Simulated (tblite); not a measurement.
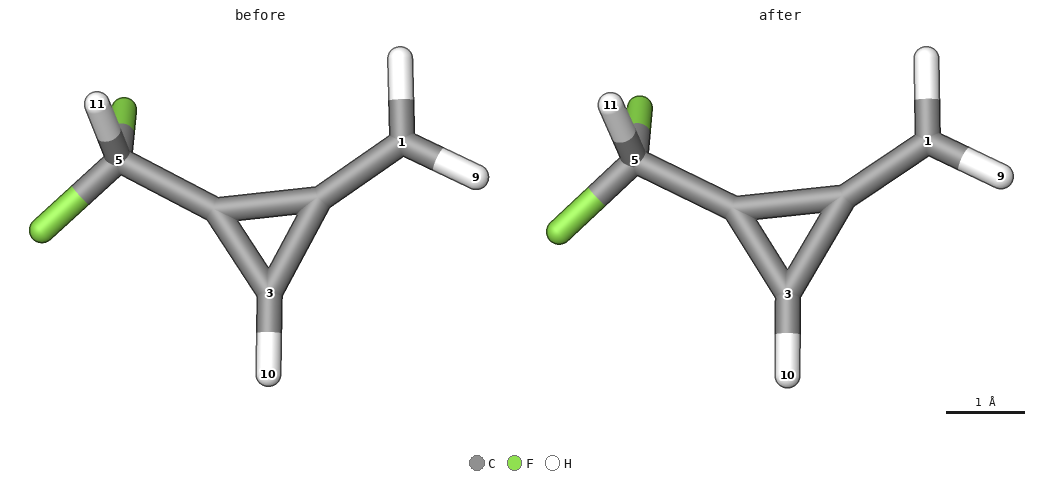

The structure of C$_{5}$H$_{4}$F$_{2}$ before (left) and after (right) a relaxation, at one scale.

Style: stick. Shown from a free direction.

The calculation used tblite, GFN2-xTB geometry optimisation, gas phase. 

Question: Summarise the run.

Answer: The largest moves after the best rigid fit, 0.082 Å, are those of H atoms. Largest moves by element: H 0.082 Å, C 0.073 Å, F 0.059 Å. Among the contacts that change: C–C 1.382 → 1.457 Å, C–C 1.449 → 1.471 Å, C–C 1.304 → 1.326 Å, C–H 1.084 → 1.105 Å. Among the angles between lasting bonds that change: C–C–H 152.2° → 149.1°, C–C–C 151.4° → 148.8°, C–C–C 56.3° → 54.2°. The energy falls by 6.11 kcal/mol in 37 geometry steps.

Run time: the GFN2-xTB geometry optimisation behind this (11 atoms in its input) took 0.24 s (wall time) on one thread of Arm Neoverse N1, with a peak memory of 0.18 GiB. The host was shared with other jobs.
